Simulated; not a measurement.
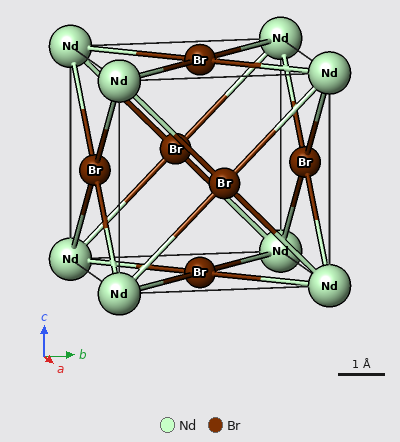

Figure 1. The input geometry (ball-and-stick view of the cell of the calculation, seen slightly off an axis). An atom can appear more than once, as a periodic image.

## Single-point calculation, with input and output: NdBr$_{3}$

The run: single-point calculation of NdBr$_{3}$ (Pm-3m, 4 atoms in the cell). Method and program: DFT PBE, scalar-relativistic, plane waves, PAW; 4f electrons in the core of a trivalent norm-conserving potential.

The structure was made by a generator, so it may or may not be a known phase.

## Input
```yaml
crystal:
  lattice:
    - [4.7678031951, 0.0, 0.0]
    - [0.0, 4.7678031951, 0.0]
    - [0.0, 0.0, 4.7678031951]
  atoms:
    - { symbol: Nd, position: [0.0, 0.0, 0.0] }
    - { symbol: Br, position: [0.0, 0.5, 0.5] }
    - { symbol: Br, position: [0.5, 0.0, 0.5] }
    - { symbol: Br, position: [0.5, 0.5, 0.0] }
basis:
  ecutwfc: 660
kpoints:
  mp_grid: { grid: [8, 8, 8] }
  band_path:
    path:
      - [[0.0, 0.0, 0.0], [0.0, 0.5, 0.0], [0.5, 0.5, 0.0], [0.0, 0.0, 0.0], [0.5, 0.5, 0.5], [0.0, 0.5, 0.0]]
      - [[0.5, 0.5, 0.5], [0.5, 0.5, 0.0]]
    npoints: 14
hamiltonian:
  xc: pbe
  pseudopotentials:
    kind: paw
    paw: { Nd: "pseudopotentials/pbe/nc/lanthanide_3plus/Nd.nc.paw" }
scf:
  occupations: { method: gaussian, width: 0.02 }
  n_extra_bands: 10
output:
  forces: true
  stress: true
  eigenvalues: true
  populations: true
  dos: { projected: true, de: 0.02, nscf_kmesh: { grid: [12, 12, 12] } }
  bader: true
```

Run on 1 thread of Arm Neoverse V1, 24 GiB of memory available, shared host.

Launch command:
```bash
dft run input.yaml --threads 1 --pin off --max-ram 2560MiB --backend cpu --events-out ev --progress --plain --runs-dir out
```

## Log
```
Error: output.bader: true with hamiltonian.pseudopotentials: <unaugmented record beside PAW files> — this reads the all-electron partial waves of every species, and a norm-conserving record has none; drop the request, or put every species on PAW files
```

## What the run reported

- outcome: refused by the program
- space group (tolerance 0.01 Å): Pm-3m (221)

## What went wrong

The program refused the input: “output.bader: true with hamiltonian.pseudopotentials: <unaugmented record beside PAW files> — this reads the all-electron partial waves of every species, and a norm-conserving record has none; drop the request, or put every species on PAW files”

Time and hardware: the PBE single point behind this (4 atoms in its input) lasted 0.05 s of wall time on one thread of Arm Neoverse V1. The machine was shared with other jobs. The program was a development build.
